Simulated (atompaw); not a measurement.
## Pseudopotential generation for Ti

System: titanium (Ti, Z = 22), core [Ar], reference valence 3d2 4s1 4p0 (an ion of charge +1), valence charge 4.
Method: PAW (atompaw) potential, PBEsol, scalar-relativistic, made with atompaw 4.2.0.5.

**Input**
```
Ti 22
GGA-PBESOL scalarrelativistic loggrid 1500 logderivrange -3 5 201
4 4 3 0 0 0
4 0 1
4 1 0
3 2 2
0 0 0
c
c
c
v
c
c
v
v
2
2.35 1.90 2.00 1.30
y
7.61
n
y
0.4
n
y
-0.5
n
custom rrkj gramschmidtortho sinc
bessel
2.35
2.35
1.40
1.40
2.35
1.55
```

The lines that ask for output files, and the closing END, are left off the end of the input.

Hardware: 1 CPU thread, shared host.

Launched with:
```bash
atompaw < Ti.input > Ti.log
```

**The program's output**
```
 Completed calculations for Ti (AE)

 Exchange-correlation type: GGA, Perdew-Burke-Ernzerhof modified (PBEsol)

 Radial integration grid is logarithmic
 r0 =   3.7230371E-04 h =   8.1906817E-03   n =      1500 rmax =   8.0000000E+01

 Scalar relativistic calculation

 AEatom converged in  29 iterations
   nz     =  22.00
   delta  =       1.527648128401E-17

 All Electron Orbital energies:
  n  l      occupancy      energy
  1  0      2.0000000E+00 -3.5796019E+02
  2  0      2.0000000E+00 -3.9944712E+01
  3  0      2.0000000E+00 -5.1261833E+00
  4  0      1.0000000E+00 -7.6077679E-01
  2  1      6.0000000E+00 -3.3161074E+01
  3  1      6.0000000E+00 -3.3864291E+00
  4  1      0.0000000E+00 -4.8380737E-01
  3  2      2.0000000E+00 -8.3683888E-01

 Total energy
   Total                    :    -1704.65749420969087

 ---
 Completed calculations for Ti (SC)

 Exchange-correlation type: GGA, Perdew-Burke-Ernzerhof modified (PBEsol)

 Radial integration grid is logarithmic
 r0 =   3.7230371E-04 h =   8.1906817E-03   n =      1500 rmax =   8.0000000E+01

 Scalar relativistic calculation

 SCatom converged in   1 iterations
   nz     =  22.00
   delta  =       8.344783590118E-18

 Valence Electron Orbital energies:
  n  l      occupancy      energy
   4  0      1.0000000E+00 -7.6077679E-01
   4  1      0.0000000E+00 -4.8380737E-01
   3  2      2.0000000E+00 -8.3683888E-01

 Total energy
   Total                    :    -1704.65749420974544
   Valence                  :      -84.58040858402846

 PAW parameters:
       lmax =            2
         rc =    2.3628785498500600
        irc =         1070
   rc_shape =    1.9095841199173220
    rc_vloc =    2.0057918493459810
    rc_core =    1.3099970778267238
   Vloc: truncated form - Vps(r)=A.sin(qr)/r for r<rc
   Projector type: RRKJ pseudization + Gram-Schmidt ortho.
   Sinc^2 compensation charge shape zeroed at   1.9096E+00

 Number of basis functions     6
 No.   n  nodes  l      Energy         Cp coeff         Occ
  1    4    3    0   -0.7607768E+00  0.1000000E+01  0.1000000E+01
  2  999    4    0    0.7610000E+01  0.4382241E+00  0.0000000E+00
  3    4    2    1   -0.4838074E+00  0.1000000E+01  0.0000000E+00
  4  999    3    1    0.4000000E+00  0.2058941E-01  0.0000000E+00
  5    3    0    2   -0.8368389E+00  0.1000000E+01  0.2000000E+01
  6  999    1    2   -0.5000000E+00  0.3759413E+00  0.0000000E+00

 Eigenvalues of overlap operator (in the basis of projectors):
    1        1.38123217E-03
    2        5.40988436E-03
    3        3.98565662E+00
    4        4.36016599E+00
    5        7.47762260E+00
    6        1.53910404E+01

 Orbital leakage outside PAW augmentation regions
   orb  is_core?  %out_of_sphere
   1 0    T          -0.00
   2 0    T           0.00
   3 0    T           0.42
   4 0    F          76.84
   2 1    T           0.00
   3 1    T           1.28
   4 1    F          89.11
   3 2    F          14.53

 Summary of PAW energies
   Total valence energy     :    -84.58041296967681
   Smooth energy            :     -1.42247582203712
   One center               :    -83.15793714763969
   Smooth kinetic           :      3.33597995863518
   Vloc energy              :      0.51525219343990
   Smooth exch-corr         :    -11.74218844745097
   One-center xc            :    -69.79922622475250
```

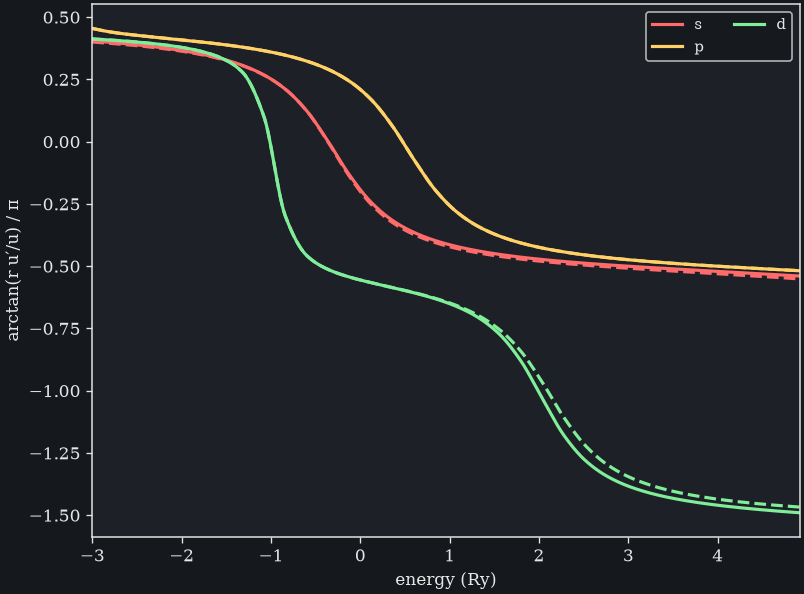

**Figure 1.** Unwrapped phase arctan(r u′/u) in units of π against energy, all-electron (solid) and pseudo (dashed); the pseudo phase is matched to the all-electron one at the reference energy. Here u = r R(r).

- First channel to depart above its reference energy: the d channel: its phase error passes 0.05 rad 2.3 Ry above its reference energy, while s stays within 0.05 rad to the top of the range.
- Poles, where the radial function vanishes at the test radius: s: all-electron at 3.0 Ry, pseudo at 2.7 Ry; p: all-electron at 4.0 Ry, pseudo at 4.0 Ry; d: all-electron at -0.4 Ry, pseudo at -0.4 Ry.
- Ghost states: the plot shows none: the two phases stay within 0.23 rad of each other in all channels drawn. The separate test gives: ghost state below the valence levels: p at -46.0 eV. The bound ghosts lie below the range of the plot.
- Range over which the phases agree within 0.05 rad: s: over the whole range drawn; p: over the whole range drawn; d: up to about 1.5 Ry.

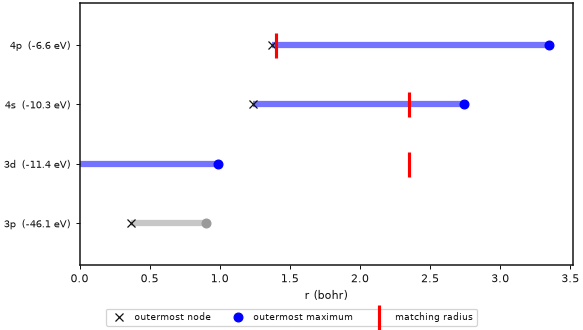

**Figure 2.** Outer shells of the all-electron reference atom: each bar runs from the outermost node (or the nucleus) to the outermost maximum of u(r); the tick is the radius chosen for the pseudo-wave. Shells without a tick have no pseudo-wave of their own. Levels, nodes and maxima are from ld1.x, scalar-relativistic.

- Radii against the shells: 3d: 2.35 bohr, outside the maximum; 4s: 2.35 bohr, between node and maximum; 4p: 1.40 bohr, between node and maximum.

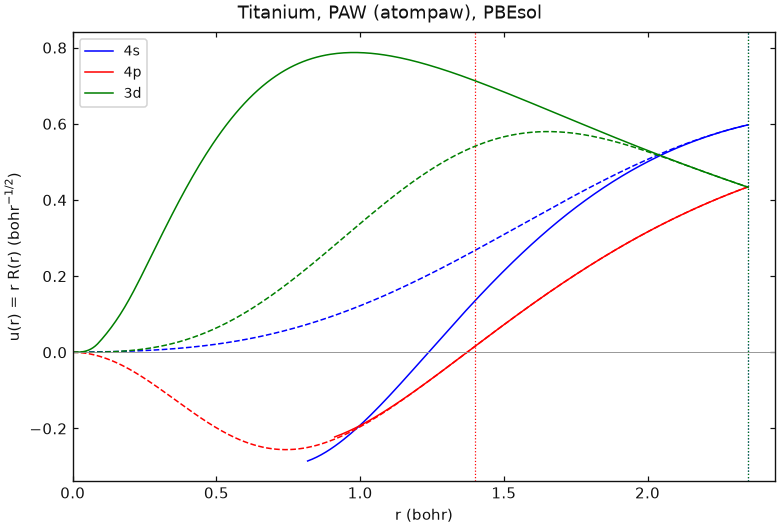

**Figure 3.** Pseudo-waves (dashed) against the all-electron radial functions (solid). Dotted lines mark the matching radii. The innermost oscillations of some all-electron curves aren't drawn. Pseudo-waves: 4s has no node; 4p has a node at about 1.4 bohr; 3d has no node. The node in 4p is a flaw: the lowest valence state of a channel should be nodeless.

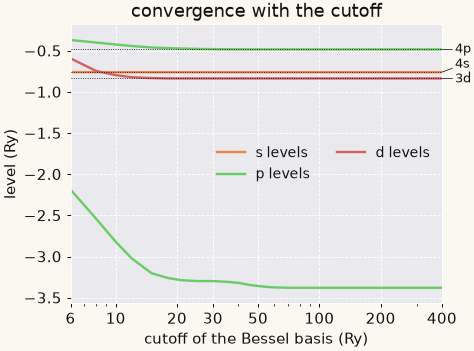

**Figure 4.** The pseudo-atom Hamiltonian at the reference potential is diagonalised in spherical Bessel functions (20 bohr box) up to the cutoff. Curves: the lowest levels of each channel that holds a bound state. Dotted lines: the all-electron valence levels.

- Ghost states: ghost state below the valence levels: p at -46.0 eV. A ghost is a state of the pseudo-atom that lies below a valence level of its channel, or is bound in a channel without one, and matches no all-electron valence level; bound levels above the valence ones can be real empty states. The p ghost lies close to the 3p core level of the all-electron atom (-3.39 Ry), so the potential binds a state that should have stayed in the core. In Ry: p -3.38.
- Onset of the ghost: the lowest p curve lies clearly below the lowest valence level of its channel already at the lowest cutoff, 6 Ry, and ends at -3.38 Ry.
- All-electron valence levels: 4s: -0.76 Ry; 4p: -0.48 Ry; 3d: -0.84 Ry.

**Summary**

- outcome: generated, with a ghost state
- cutoffs needed: 15 Ry and 18 Ry (the cutoffs, on a coarse ladder, from which the occupation-weighted sum of valence levels, in a spherical-Bessel basis at the reference potential, stays within 10 and 1 mRy of its value at 400 Ry); ghost states and empty shells don't enter this sum
- ghost test: ghost state below the valence levels: p at -46.0 eV (spherical-Bessel basis up to 400 Ry, 20 bohr box)
- lowest eigenvalue of the overlap operator S in a Bessel basis (separate test): 0.038 (d channel)
- overlap eigenvalues printed by atompaw (projector basis): 0.00138, 0.00541, 3.99, 4.36, 7.48, 15.4
- share of each valence orbital outside the PAW sphere: 4s 77 %, 4p 89 %, 3d 15 %
- range over which the phases arctan(r u′/u) at the test radius agree within 0.05 rad (a looser test near the poles than one of phase shifts): s: over the whole range computed; p: over the whole range computed; d: up to about 1.5 Ry
- valence energy, all-electron and PAW: −84.5804 and −84.5804 Ry
- wall time: 2 s

**Remarks**

The potential has a bound ghost state, so it can't be used as it stands. The overlap operator is close to singular, which makes the set fragile in plane-wave runs.
